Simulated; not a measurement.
ZnO: geometry relaxation (part 1 of 2)

ZnO (P1, 8 atoms in the cell), computed with DFT, PBEsol, plane waves, PAW, no spin polarisation.

The structure was built on a prototype by a generator.

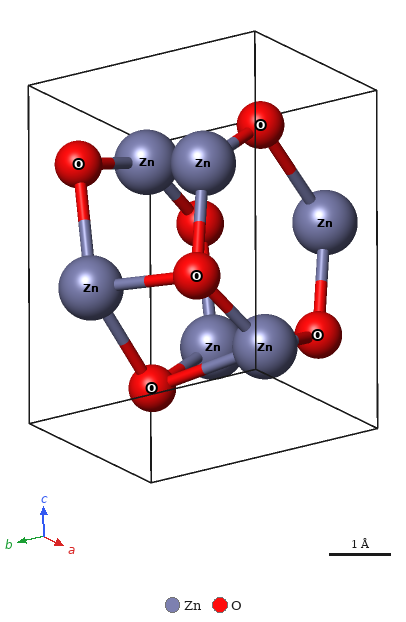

The structure as given in the input (ball-and-stick view of the cell of the calculation, set on other vectors, seen at an oblique angle). An atom can appear more than once, as a periodic image.

## Key numbers

```tsv
quantity	value
outcome	converged
space group (tolerance 0.01 Å)	P1 (1) → P6₃mc (186)
electrons treated	72
free energy	−15368.5141 eV
Fermi energy	7.610 eV
pressure	−0.01 GPa
final volume	94.22 Å³
largest force (length of the vector) at the end	under 0.001 eV/Å
final cell	a = 3.231 Å, b = 6.460 Å, c = 5.213 Å, α = 90.00°, β = 90.00°, γ = 120.01°
hardware	2 threads of Arm Neoverse V2, 24 GiB of memory available, shared host
wall time	3 min (CPU time 5.9 min)
peak memory	0.5 GiB
```

## The input
```yaml
crystal:
  lattice:
    - [3.4716273131, -0.0081975613, 0.0321672179]
    - [-3.4858259058, 5.9135726874, -0.0115279682]
    - [0.0423326878, 0.0156817895, 4.4927654979]
  atoms:
    - { symbol: Zn, position: [0.3560495862, 0.3569337763, 0.2744027699] }
    - { symbol: Zn, position: [0.6910215539, 0.1909922687, 0.7719664673] }
    - { symbol: O, position: [0.6758106313, 0.1536711045, 0.262996132] }
    - { symbol: O, position: [0.3110090075, 0.31687736, 0.7429987883] }
    - { symbol: Zn, position: [0.3716362614, 0.8304537936, 0.2307835821] }
    - { symbol: Zn, position: [0.7174374187, 0.660660399, 0.7401746711] }
    - { symbol: O, position: [0.7528218957, 0.7355463178, 0.2107181667] }
    - { symbol: O, position: [0.307381005, 0.8404891739, 0.7732328042] }
kpoints:
  mp_grid: { grid: [6, 6, 4] }
hamiltonian:
  xc: pbesol
scf:
  occupations: { method: fermi_dirac, width: 0.05 }
relax:
  f_tol: 0.01
  cell: {}
  max_steps: 120
```

Run as:
```bash
dft run input.yaml --threads 2 --pin off --max-ram 2211MiB --backend cpu --events-out ev --progress --plain --runs-dir out
```

## What the program printed
```
Engine: dft, aarch64-unknown-linux-gnu
Pseudopotentials: kind: paw
Pseudopotential: Zn, paw, valence charge 12, recommended cutoff 420 eV (normal), Zn.paw
Pseudopotential: O, paw, valence charge 6, recommended cutoff 420 eV (normal), O.paw
Functional definition: PBEsol
  exchange = pbesol_x
  correlation = pbesol_c
Crystal: 8 atoms, lattice volume = 92.098 Å³
Basis set: ecut = 420 eV, 1805 PW (Γ), exchange–correlation on 48×96×64 points (8 copies of the dense FFT grid, shifted against one another)
Bands: 44, of which v1, the nominal top of the filled ones, is band 36 counted from 1 (35 counted from 0)
Symmetry: 1 space group operations
Space group: P1 (ITA 1), of the structure as read, at distance tolerance 4.5e-5 Å
k-points: 76 of 144 (time reversal used)
Non-local potential: Zn, projectors of the file, l = 0: 2, l = 1: 2, l = 2: 3, l = 3: 1
Non-local potential: O, projectors of the file, l = 0: 2, l = 1: 2, l = 2: 1
PAW form: soft (Blöchl's): semilocal exchange-correlation on the pseudo side does not see the compensation charge
PAW frozen core: Zn, regenerated for the run's functional, and the local potential with it (the file was generated under x = pbe(κ = 0.804, μ = 0.2195149727645171), c = pbe(β = 0.06672455060314922))
PAW frozen core: O, regenerated for the run's functional, and the local potential with it (the file was generated under x = pbe(κ = 0.804, μ = 0.2195149727645171), c = pbe(β = 0.06672455060314922))
PAW one-centre angular grid: Zn, 590 points (default); XC on 64 Gauss nodes
PAW one-centre angular grid: O, 110 points (default); XC on 64 Gauss nodes
Initial density: superposition of atomic densities (neutral atoms: chi_scale 0, normalization atom), corrected by the library's trained network
Initial wavefunctions: pseudopotential atomic-orbital guess
Functional: x = pbesol(κ = 0.804, μ = 0.12345679012345678), c = pbesol(β = 0.046)
SCF iter   1: F=—  HF=-15366.268252 eV  |F-HF|=—  |Δ(HF+E_count)|=         —  Δρ=1.56e-2  dr2=1.87e-1  ethr=1.77e-3  ⟨swp⟩=6.8  Hψ=14301  notcnv=0  defer=15
preconditioner: auto → Resta (q_TF=auto, 2.619 Å⁻¹)  ε∞=8.0  [insulator: Δε(μ)=0.617 eV  Ē_g=12.432 eV  σ=0.050 eV  W_gap=0.81  n_scr=32 (ndim 8)  ℏωp=32.8 eV  f_vac=0.047  D(μ)=0.25/eV (n_scr^D=0)  ε∞_Penn≈8.0]
SCF iter   2: F=—  HF=-15366.220012 eV  |F-HF|=—  |Δ(HF+E_count)|=   4.82e-2  Δρ=2.64e-3  dr2=4.00e-3  ethr=2.60e-4  ⟨swp⟩=2.0  Hψ=6923  notcnv=0  defer=219
SCF iter   3: F=—  HF=-15366.219615 eV  |F-HF|=—  |Δ(HF+E_count)|=   3.97e-4  Δρ=1.19e-3  dr2=1.46e-3  ethr=5.55e-6  ⟨swp⟩=2.1  Hψ=5304  notcnv=0  defer=219
SCF iter   4: F=—  HF=-15366.219524 eV  |F-HF|=—  |Δ(HF+E_count)|=   9.07e-5  Δρ=1.03e-3  dr2=8.71e-4  ethr=2.02e-6  ⟨swp⟩=2.9  Hψ=5835  notcnv=0  defer=219
SCF iter   5: F=—  HF=-15366.219346 eV  |F-HF|=—  |Δ(HF+E_count)|=   1.78e-4  Δρ=2.12e-4  dr2=6.46e-5  ethr=1.21e-6  ⟨swp⟩=2.5  Hψ=5729  notcnv=0  defer=219
SCF iter   6: F=—  HF=-15366.219384 eV  |F-HF|=—  |Δ(HF+E_count)|=   3.74e-5  Δρ=1.29e-4  dr2=1.23e-5  ethr=8.97e-8  ⟨swp⟩=2.0  Hψ=5786  notcnv=0  defer=219
SCF iter   7: F=—  HF=-15366.219378 eV  |F-HF|=—  |Δ(HF+E_count)|=   5.53e-6  Δρ=3.01e-5  dr2=8.85e-7  ethr=1.71e-8  ⟨swp⟩=2.0  Hψ=5558  notcnv=0  defer=219
SCF iter   8: F=—  HF=-15366.219379 eV  |F-HF|=—  |Δ(HF+E_count)|=   5.93e-7  Δρ=1.35e-5  dr2=1.76e-7  ethr=1.23e-9  ⟨swp⟩=2.0  Hψ=5519  notcnv=0  defer=219
SCF iter   9: F=—  HF=-15366.219379 eV  |F-HF|=—  |Δ(HF+E_count)|=   1.54e-7  Δρ=1.33e-5  dr2=1.22e-7  ethr=1.39e-10  ⟨swp⟩=4.9  Hψ=12997  notcnv=0
SCF iter  10: F=-15366.219379 eV  HF=-15366.219379 eV  |F-HF|=2.48e-9  |Δ(HF+E_count)|=   3.86e-8  Δρ=3.19e-6  dr2=7.97e-9  ethr=1.39e-10  ⟨swp⟩=4.6  Hψ=11923  notcnv=0
SCF 1 converged in 10 iterations: F = -15366.219379 eV  dr2 = 7.97e-9
  greatest PAW one-centre occupation: 0.991 electrons in one spin orbital (limit 2), on the Zn atom at site 0 (counted from 0), in its partial waves of l = 2
relax step   1: F+E_penalty+E_count = -15366.21937875 eV  Δ(F+E_penalty+E_count) = +0.000e0 eV  max|allowed force component| = 3.477e0 eV/Å  Δτ_max = 0.0000 Å  P = +3.129 GPa  Ω = 92.098 Å³  (10 SCF iters, dr2 threshold 1.00e-7 eV, accepted)
Crystal: 8 atoms, lattice volume = 91.055 Å³
Basis set: ecut = 420 eV, 1797 PW (Γ), exchange–correlation on 48×96×64 points (8 copies of the dense FFT grid, shifted against one another)
Initial density: handed on by an earlier stage of this run
Initial wavefunctions: those handed on with the density
iter 1 solved again at ethr=2.24e-4 eV; its pass at ethr=3.10e-3 eV (dr2=1.61e-1 eV) is discarded
SCF iter   1: F=—  HF=-15367.445635 eV  |F-HF|=—  |Δ(HF+E_count)|=         —  Δρ=1.88e-2  dr2=1.63e-1  ethr=2.24e-4  ⟨swp⟩=2.2  Hψ=17054  notcnv=0
preconditioner: auto → Resta (q_TF=auto, 2.624 Å⁻¹)  ε∞=7.7  [insulator: Δε(μ)=0.634 eV  Ē_g=12.732 eV  σ=0.050 eV  W_gap=1.00  n_scr=32 (ndim 8)  ℏωp=33.0 eV  f_vac=0.043  D(μ)=0.00/eV (n_scr^D=0)  ε∞_Penn≈7.7]
SCF iter   2: F=—  HF=-15367.398670 eV  |F-HF|=—  |Δ(HF+E_count)|=   4.70e-2  Δρ=8.69e-3  dr2=3.54e-2  ethr=2.24e-4  ⟨swp⟩=3.0  Hψ=5996  notcnv=0
SCF iter   3: F=—  HF=-15367.389262 eV  |F-HF|=—  |Δ(HF+E_count)|=   9.41e-3  Δρ=3.40e-3  dr2=6.94e-3  ethr=4.92e-5  ⟨swp⟩=2.4  Hψ=6425  notcnv=0
SCF iter   4: F=—  HF=-15367.386729 eV  |F-HF|=—  |Δ(HF+E_count)|=   2.53e-3  Δρ=7.86e-4  dr2=5.52e-4  ethr=9.63e-6  ⟨swp⟩=2.0  Hψ=6198  notcnv=0
SCF iter   5: F=—  HF=-15367.387009 eV  |F-HF|=—  |Δ(HF+E_count)|=   2.80e-4  Δρ=5.82e-4  dr2=2.40e-4  ethr=7.67e-7  ⟨swp⟩=2.0  Hψ=6117  notcnv=0
SCF iter   6: F=—  HF=-15367.386964 eV  |F-HF|=—  |Δ(HF+E_count)|=   4.44e-5  Δρ=1.44e-4  dr2=2.61e-5  ethr=3.34e-7  ⟨swp⟩=2.0  Hψ=5814  notcnv=0
SCF iter   7: F=—  HF=-15367.386970 eV  |F-HF|=—  |Δ(HF+E_count)|=   5.24e-6  Δρ=9.40e-5  dr2=8.14e-6  ethr=3.63e-8  ⟨swp⟩=2.0  Hψ=5679  notcnv=0
SCF iter   8: F=—  HF=-15367.386969 eV  |F-HF|=—  |Δ(HF+E_count)|=   2.00e-7  Δρ=3.01e-5  dr2=8.98e-7  ethr=1.13e-8  ⟨swp⟩=2.0  Hψ=5790  notcnv=0
SCF iter   9: F=-15367.386969 eV  HF=-15367.386970 eV  |F-HF|=2.88e-7  |Δ(HF+E_count)|=   1.99e-7  Δρ=2.03e-5  dr2=3.23e-7  ethr=1.11e-9  ⟨swp⟩=5.0  Hψ=12974  notcnv=0
SCF 2 converged in 9 iterations: F = -15367.386969 eV  dr2 = 3.23e-7
[... from here on the iterations of each SCF are left out, up to the last one ...]
relax step   2: F+E_penalty+E_count = -15367.38696939 eV  Δ(F+E_penalty+E_count) = -1.168e0 eV  max|allowed force component| = 2.259e0 eV/Å  Δτ_max = 0.1775 Å  P = +1.137 GPa  Ω = 91.055 Å³  energy of the carried Pulay correction = +4.597e-3 eV  (9 SCF iters, dr2 threshold 8.00e-7 eV, accepted)
Crystal: 8 atoms, lattice volume = 90.420 Å³
Basis set: ecut = 420 eV, 1767 PW (Γ), exchange–correlation on 48×96×64 points (8 copies of the dense FFT grid, shifted against one another)
preconditioner: auto → Resta (q_TF=auto, 2.627 Å⁻¹)  ε∞=7.7  [insulator: Δε(μ)=0.948 eV  Ē_g=12.816 eV  σ=0.050 eV  W_gap=1.00  n_scr=32 (ndim 8)  ℏωp=33.1 eV  f_vac=0.051  D(μ)=0.00/eV (n_scr^D=0)  ε∞_Penn≈7.7]
SCF 3 converged in 9 iterations: F = -15368.012506 eV  dr2 = 1.37e-7
relax step   3: F+E_penalty+E_count = -15368.01250585 eV  Δ(F+E_penalty+E_count) = -6.255e-1 eV  max|allowed force component| = 4.090e-1 eV/Å  Δτ_max = 0.2000 Å  P = +0.279 GPa  Ω = 90.420 Å³  energy of the carried Pulay correction = +7.424e-3 eV  (9 SCF iters, dr2 threshold 8.00e-7 eV, accepted)
Crystal: 8 atoms, lattice volume = 91.113 Å³
Basis set: ecut = 420 eV, 1779 PW (Γ), exchange–correlation on 48×96×64 points (8 copies of the dense FFT grid, shifted against one another)
preconditioner: auto → Resta (q_TF=auto, 2.623 Å⁻¹)  ε∞=7.7  [insulator: Δε(μ)=0.911 eV  Ē_g=12.723 eV  σ=0.050 eV  W_gap=1.00  n_scr=32 (ndim 8)  ℏωp=33.0 eV  f_vac=0.054  D(μ)=0.00/eV (n_scr^D=0)  ε∞_Penn≈7.7]
SCF 4 converged in 7 iterations: F = -15368.043086 eV  dr2 = 1.84e-7
relax step   4: F+E_penalty+E_count = -15368.04308637 eV  Δ(F+E_penalty+E_count) = -3.058e-2 eV  max|allowed force component| = 3.232e-1 eV/Å  Δτ_max = 0.0752 Å  P = -0.221 GPa  Ω = 91.113 Å³  energy of the carried Pulay correction = +4.340e-3 eV  (7 SCF iters, dr2 threshold 8.00e-7 eV, accepted)
Crystal: 8 atoms, lattice volume = 92.321 Å³
Basis set: ecut = 420 eV, 1819 PW (Γ), exchange–correlation on 48×96×64 points (8 copies of the dense FFT grid, shifted against one another)
preconditioner: auto → Resta (q_TF=auto, 2.618 Å⁻¹)  ε∞=7.6  [insulator: Δε(μ)=0.864 eV  Ē_g=12.745 eV  σ=0.050 eV  W_gap=1.00  n_scr=32 (ndim 8)  ℏωp=32.8 eV  f_vac=0.045  D(μ)=0.00/eV (n_scr^D=0)  ε∞_Penn≈7.6]
SCF 5 converged in 8 iterations: F = -15368.171311 eV  dr2 = 2.54e-7
relax step   5: F+E_penalty+E_count = -15368.17131051 eV  Δ(F+E_penalty+E_count) = -1.282e-1 eV  max|allowed force component| = 5.992e-1 eV/Å  Δτ_max = 0.1401 Å  P = +0.593 GPa  Ω = 92.321 Å³  energy of the carried Pulay correction = -9.781e-4 eV  (8 SCF iters, dr2 threshold 8.00e-7 eV, accepted)
Crystal: 8 atoms, lattice volume = 94.007 Å³
Basis set: ecut = 420 eV, 1833 PW (Γ), exchange–correlation on 48×96×64 points (8 copies of the dense FFT grid, shifted against one another)
preconditioner: auto → Resta (q_TF=auto, 2.610 Å⁻¹)  ε∞=7.6  [insulator: Δε(μ)=0.798 eV  Ē_g=12.642 eV  σ=0.050 eV  W_gap=1.00  n_scr=34 (ndim 8)  ℏωp=32.5 eV  f_vac=0.039  D(μ)=0.00/eV (n_scr^D=0)  ε∞_Penn≈7.6]
SCF 6 converged in 8 iterations: F = -15368.290394 eV  dr2 = 2.70e-7
relax step   6: F+E_penalty+E_count = -15368.29039424 eV  Δ(F+E_penalty+E_count) = -1.191e-1 eV  max|allowed force component| = 5.212e-1 eV/Å  Δτ_max = 0.0955 Å  P = -0.611 GPa  Ω = 94.007 Å³  energy of the carried Pulay correction = -8.286e-3 eV  (8 SCF iters, dr2 threshold 8.00e-7 eV, accepted)
Crystal: 8 atoms, lattice volume = 93.454 Å³
Basis set: ecut = 420 eV, 1841 PW (Γ), exchange–correlation on 48×96×64 points (8 copies of the dense FFT grid, shifted against one another)
preconditioner: auto → Resta (q_TF=auto, 2.612 Å⁻¹)  ε∞=7.6  [insulator: Δε(μ)=0.771 eV  Ē_g=12.699 eV  σ=0.050 eV  W_gap=1.00  n_scr=34 (ndim 8)  ℏωp=32.6 eV  f_vac=0.032  D(μ)=0.00/eV (n_scr^D=0)  ε∞_Penn≈7.6]
SCF 7 converged in 7 iterations: F = -15368.392415 eV  dr2 = 3.88e-7
relax step   7: F+E_penalty+E_count = -15368.39241497 eV  Δ(F+E_penalty+E_count) = -1.020e-1 eV  max|allowed force component| = 2.371e-2 eV/Å  Δτ_max = 0.0850 Å  P = -0.213 GPa  Ω = 93.454 Å³  energy of the carried Pulay correction = -5.906e-3 eV  (7 SCF iters, dr2 threshold 8.00e-7 eV, accepted)
Crystal: 8 atoms, lattice volume = 93.343 Å³
preconditioner: auto → Resta (q_TF=auto, 2.613 Å⁻¹)  ε∞=7.6  [insulator: Δε(μ)=0.758 eV  Ē_g=12.686 eV  σ=0.050 eV  W_gap=1.00  n_scr=34 (ndim 8)  ℏωp=32.6 eV  f_vac=0.033  D(μ)=0.00/eV (n_scr^D=0)  ε∞_Penn≈7.6]
SCF 8 converged in 4 iterations: F = -15368.393159 eV  dr2 = 1.29e-7
relax step   8: F+E_penalty+E_count = -15368.39315865 eV  Δ(F+E_penalty+E_count) = -7.437e-4 eV  max|allowed force component| = 6.713e-4 eV/Å  Δτ_max = 0.0020 Å  P = +0.006 GPa  Ω = 93.343 Å³  energy of the carried Pulay correction = -5.426e-3 eV  (4 SCF iters, dr2 threshold 6.73e-7 eV, accepted)
Basis set: ecut = 420 eV, 1841 PW (Γ), exchange–correlation on 48×90×72 points (8 copies of the dense FFT grid, shifted against one another)
Initial wavefunctions: pseudopotential atomic-orbital guess (no wavefunctions were taken with the density)
preconditioner: auto → Resta (q_TF=auto, 2.613 Å⁻¹)  ε∞=7.6  [insulator: Δε(μ)=0.760 eV  Ē_g=12.686 eV  σ=0.050 eV  W_gap=1.00  n_scr=34 (ndim 8)  ℏωp=32.6 eV  f_vac=0.033  D(μ)=0.00/eV (n_scr^D=0)  ε∞_Penn≈7.6]
SCF 9 converged in 10 iterations: F = -15368.489088 eV  dr2 = 1.93e-12
relax step   9: F+E_penalty+E_count = -15368.48908841 eV  Δ(F+E_penalty+E_count) = -9.593e-2 eV  max|allowed force component| = 3.414e-2 eV/Å  Δτ_max = 0.0000 Å  P = +1.268 GPa  Ω = 93.343 Å³  stress off target by 3.70e0 GPa  SCF on the basis re-selected at this cell (its energy is not comparable with the rows above)  (10 SCF iters)
basis re-selected at this cell: Δ(F+E_penalty+E_count) = -9.593e-2 eV, ΔP = +1.262 GPa vs the last step (what re-selecting the basis moved, of the pressure what is left beyond the Pulay correction that the steps carried, after the strain that the cell walked since its last selection, with what the two solves' SCF thresholds leave and, on support functions, any second-order correction that the steps lacked; it is no measure of the basis error at this ecutwfc). The dense FFT grid was sized anew with the basis: this SCF ran on 24×45×36 points, the steps before it on 24×48×32, so part of this shift can come from that change (see relax.cell in the input reference). This SCF's stress stands 3.70e0 GPa from its target on what of the cell is left free (relax.cell.stress_tol is 5.00e-2 GPa) and its largest allowed force component is 3.41e-2 eV/Å (relax.f_tol is 1.00e-2 eV/Å): not within both, so this SCF does not close the relaxation
Crystal: 8 atoms, lattice volume = 93.953 Å³
Basis set: ecut = 420 eV, 1849 PW (Γ), exchange–correlation on 48×90×72 points (8 copies of the dense FFT grid, shifted against one another)
preconditioner: auto → Resta (q_TF=auto, 2.610 Å⁻¹)  ε∞=7.6  [insulator: Δε(μ)=0.716 eV  Ē_g=12.647 eV  σ=0.050 eV  W_gap=1.00  n_scr=34 (ndim 8)  ℏωp=32.5 eV  f_vac=0.032  D(μ)=0.00/eV (n_scr^D=0)  ε∞_Penn≈7.6]
SCF 10 converged in 6 iterations: F = -15368.507445 eV  dr2 = 5.57e-7
relax step  10: F+E_penalty+E_count = -15368.50744547 eV  Δ(F+E_penalty+E_count) = -1.836e-2 eV  max|allowed force component| = 4.080e-3 eV/Å  Δτ_max = 0.0127 Å  P = +0.377 GPa  Ω = 93.953 Å³  energy of the carried Pulay correction = -3.180e-3 eV  (6 SCF iters, dr2 threshold 8.00e-7 eV, accepted)
Crystal: 8 atoms, lattice volume = 94.214 Å³
Basis set: ecut = 420 eV, 1857 PW (Γ), exchange–correlation on 48×90×72 points (8 copies of the dense FFT grid, shifted against one another)
preconditioner: auto → Resta (q_TF=auto, 2.609 Å⁻¹)  ε∞=7.6  [insulator: Δε(μ)=0.705 eV  Ē_g=12.632 eV  σ=0.050 eV  W_gap=1.00  n_scr=34 (ndim 8)  ℏωp=32.5 eV  f_vac=0.031  D(μ)=0.00/eV (n_scr^D=0)  ε∞_Penn≈7.6]
SCF 11 converged in 6 iterations: F = -15368.507396 eV  dr2 = 6.22e-8
relax step  11: F+E_penalty+E_count = -15368.50739558 eV  Δ(F+E_penalty+E_count) = +4.989e-5 eV  max|allowed force component| = 4.611e-4 eV/Å  Δτ_max = 0.0041 Å  P = -0.029 GPa  Ω = 94.214 Å³  energy of the carried Pulay correction = -4.553e-3 eV  (6 SCF iters, dr2 threshold 8.00e-7 eV, accepted)
preconditioner: auto → Resta (q_TF=auto, 2.609 Å⁻¹)  ε∞=7.6  [insulator: Δε(μ)=0.708 eV  Ē_g=12.635 eV  σ=0.050 eV  W_gap=1.00  n_scr=34 (ndim 8)  ℏωp=32.5 eV  f_vac=0.030  D(μ)=0.00/eV (n_scr^D=0)  ε∞_Penn≈7.6]
SCF 12 converged in 7 iterations: F = -15368.513939 eV  dr2 = 3.79e-11
relax step  12: F+E_penalty+E_count = -15368.51393878 eV  Δ(F+E_penalty+E_count) = -6.543e-3 eV  max|allowed force component| = 2.741e-3 eV/Å  Δτ_max = 0.0000 Å  P = +0.008 GPa  Ω = 94.214 Å³  stress off target by 2.32e-1 GPa  SCF on the basis re-selected at this cell (its energy is not comparable with the rows above)  (7 SCF iters)
basis re-selected at this cell: Δ(F+E_penalty+E_count) = -6.543e-3 eV, ΔP = +0.038 GPa vs the last step (what re-selecting the basis moved, of the pressure what is left beyond the Pulay correction that the steps carried, after the strain that the cell walked since its last selection, with what the two solves' SCF thresholds leave and, on support functions, any second-order correction that the steps lacked; it is no measure of the basis error at this ecutwfc). This SCF's stress stands 2.32e-1 GPa from its target on what of the cell is left free (relax.cell.stress_tol is 5.00e-2 GPa) and its largest allowed force component is 2.74e-3 eV/Å (relax.f_tol is 1.00e-2 eV/Å): not within both, so this SCF does not close the relaxation
Crystal: 8 atoms, lattice volume = 94.223 Å³
preconditioner: auto → Resta (q_TF=auto, 2.609 Å⁻¹)  ε∞=7.6  [insulator: Δε(μ)=0.704 eV  Ē_g=12.635 eV  σ=0.050 eV  W_gap=1.00  n_scr=34 (ndim 8)  ℏωp=32.5 eV  f_vac=0.030  D(μ)=0.00/eV (n_scr^D=0)  ε∞_Penn≈7.6]
SCF 13 converged in 5 iterations: F = -15368.514036 eV  dr2 = 2.80e-8
relax step  13: F+E_penalty+E_count = -15368.51403650 eV  Δ(F+E_penalty+E_count) = -9.771e-5 eV  max|allowed force component| = 2.079e-4 eV/Å  Δτ_max = 0.0013 Å  P = -0.006 GPa  Ω = 94.223 Å³  energy of the carried Pulay correction = -6.111e-5 eV  (5 SCF iters, dr2 threshold 1.35e-7 eV, accepted)
iter 1 solved again at ethr=9.37e-8 eV; its pass at ethr=3.10e-3 eV (dr2=6.74e-5 eV) is discarded
SCF iter   1: F=—  HF=-15368.513936 eV  |F-HF|=—  |Δ(HF+E_count)|=         —  Δρ=1.59e-4  dr2=5.58e-7  ethr=9.37e-8  ⟨swp⟩=3.1  Hψ=21494  notcnv=0
SCF iter   2: F=—  HF=-15368.514021 eV  |F-HF|=—  |Δ(HF+E_count)|=   8.52e-5  Δρ=8.07e-5  dr2=1.45e-7  ethr=7.75e-10  ⟨swp⟩=2.0  Hψ=6046  notcnv=0
SCF iter   3: F=—  HF=-15368.514055 eV  |F-HF|=—  |Δ(HF+E_count)|=   3.45e-5  Δρ=1.09e-5  dr2=3.23e-8  ethr=2.02e-10  ⟨swp⟩=2.0  Hψ=5885  notcnv=0
SCF iter   4: F=—  HF=-15368.514056 eV  |F-HF|=—  |Δ(HF+E_count)|=   3.39e-7  Δρ=9.37e-7  dr2=7.98e-10  ethr=4.48e-11  ⟨swp⟩=2.0  Hψ=5776  notcnv=0
SCF iter   5: F=—  HF=-15368.514056 eV  |F-HF|=—  |Δ(HF+E_count)|=  2.84e-10  Δρ=6.44e-7  dr2=3.45e-10  ethr=1.11e-12  ⟨swp⟩=2.0  Hψ=6089  notcnv=0
SCF iter   6: F=-15368.514056 eV  HF=-15368.514056 eV  |F-HF|=5.09e-11  |Δ(HF+E_count)|=  7.73e-10  Δρ=3.64e-7  dr2=7.99e-11  ethr=1.00e-12  ⟨swp⟩=2.5  Hψ=12487  notcnv=0
SCF 14 converged in 6 iterations: F = -15368.514056 eV  dr2 = 7.99e-11
relax step  14: F+E_penalty+E_count = -15368.51405570 eV  Δ(F+E_penalty+E_count) = -1.920e-5 eV  max|allowed force component| = 1.643e-4 eV/Å  Δτ_max = 0.0000 Å  P = -0.007 GPa  Ω = 94.223 Å³  stress off target by 1.95e-2 GPa  SCF on the basis re-selected at this cell (its energy is not comparable with the rows above)  (6 SCF iters)
```

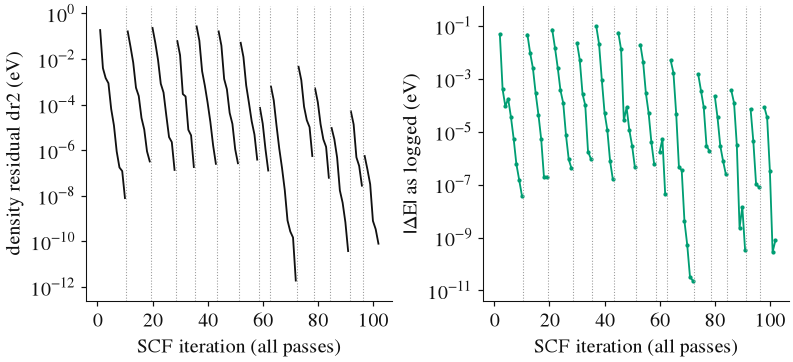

Convergence of the self-consistent field: density residual dr2 and size of the energy change against the SCF iteration. The dotted lines part the SCF passes of the relaxation: geometry steps, rejected trials and re-solves on a re-selected basis. The 14 passes take 4 to 10 iterations each, 102 in all.
